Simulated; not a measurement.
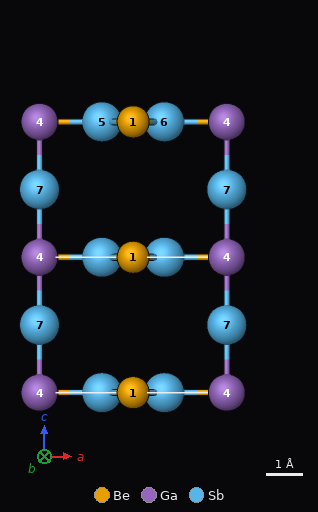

Solid Be$_{3}$GaSb$_{3}$ (a generated structure, set up in P6/mmm) (coarse preliminary run), before the relaxation. Style: ball-and-stick. Shown: the cell of the calculation, repeated 1 × 1 × 2 with one cell outlined, along the b axis.

Level of theory: DFT PBE, scalar-relativistic, plane waves, PAW.

Input file:
```yaml
crystal:
  lattice:
    - [6.15103915, 0.0, 0.0]
    - [-3.07551958, 5.32695616, 0.0]
    - [0.0, 0.0, 3.85158745]
  atoms:
    - { symbol: Be, position: [0.5, 0.0, 0.0] }
    - { symbol: Be, position: [0.0, 0.5, 0.0] }
    - { symbol: Be, position: [0.5, 0.5, 0.0] }
    - { symbol: Ga, position: [0.0, 0.0, 0.0] }
    - { symbol: Sb, position: [0.33333333, 0.66666667, 0.0] }
    - { symbol: Sb, position: [0.66666667, 0.33333333, 0.0] }
    - { symbol: Sb, position: [0.0, 0.0, 0.5] }
basis:
  ecutwfc: 420
kpoints:
  mp_grid: { grid: [3, 3, 4] }
hamiltonian:
  xc: pbe
scf:
  occupations: { method: gaussian, width: 0.1 }
  lower_state_search: "off"
output:
  forces: true
  stress: true
  eigenvalues: true
relax:
  adjacent_minimum: "off"
  f_tol: 0.04
  max_steps: 70
  cell: { stress_tol: 0.4 }
```

Run as
```bash
dft run input.yaml --threads 1 --pin off --max-ram 2048MiB --backend cpu --events-out ev --progress --plain --runs-dir out
```

Question: Where does the relaxation end?

Answer: No atom moves by more than 0.005 Å relative to the cell. The drawn cell changes as follows: a = b 6.151 → 7.848 Å (+27.6 %), c 3.852 → 4.952 Å (+28.6 %); the volume changes by +109.3 %. Some distances before and after: Ga4–Sb7 1.926 → 2.476 Å, Be1–Sb5 1.776 → 2.265 Å. The space group stays P6/mmm (No. 191). The energy falls by 2895 meV per atom in 9 accepted moves (11 points after the start). All forces vanish by symmetry, so only the cell relaxes. Pressure: 84.97 GPa at the start and 0.06 GPa at the end. At 2 points the geometry stayed and the basis and grid were re-selected for the new cell (energy shift of 135 meV per atom at most each time).

Final geometry:

```xyz
7
Lattice="7.8479 0.0000 0.0000 -3.9239 6.7964 0.0000 0.0000 0.0000 4.9522" Properties=species:S:1:pos:R:3 pbc="T T T"
Be    0.0000    6.7964    0.0000
Be   -1.9620    3.3982    0.0000
Be    1.9620    3.3982    0.0000
Ga   -3.9239    6.7964    0.0000
Sb    0.0000    4.5310    0.0000
Sb    3.9239    2.2655    0.0000
Sb   -3.9239    6.7964    2.4761
```

After the run, drawn alike:

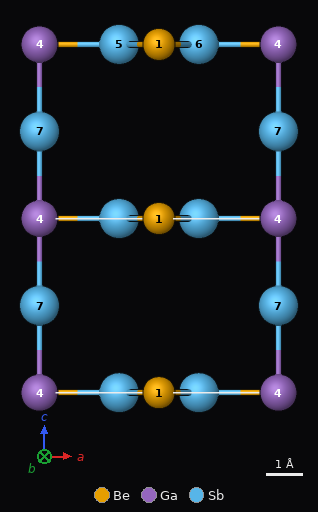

Limits of the set-up: the k-point mesh may be coarse for a cell with partly filled bands.

Timing: the PBE cell relaxation behind this (7 atoms in its input) took 41 s on one thread of Intel Xeon Platinum 8488C (Sapphire Rapids), with a peak memory of 0.58 GiB. The host was shared with other jobs. The program was a development build.
